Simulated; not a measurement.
# Layer-resolved density of states of Sr/Al(110)

The density of states of Sr/Al(110), projected onto the atoms of each layer (PBE-D3(BJ), 4 × 5 k-points in the plane). Symbols along the top name the layers, the dashed line is the Fermi level. The brightest or darkest 1 % of values share one colour.

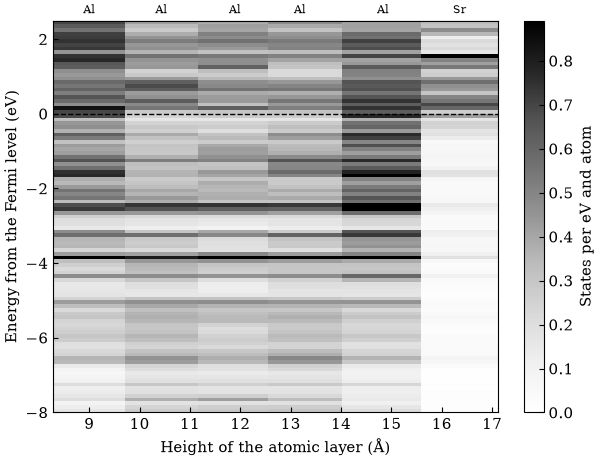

Within 1 eV of the Fermi level the Al layer at 14.8 Å has the most states, 0.62 per eV and atom, and the Sr layer at 16.3 Å the fewest, 0.33. There is one Sr atom to 23.2 Å² of surface. Sr sits on the upper face alone. The lower face is bare. Only some of the empty bands were computed, so the map stops below the last of them and may lack states near its top.

Cost of the run (relaxation of atoms and DOS, PBE-D3(BJ), SrAl10, 22 atoms, k-mesh 4×5×1, cutoff 420 eV): 3.8 min of wall time on 4 threads of Arm Neoverse V1, shared host.
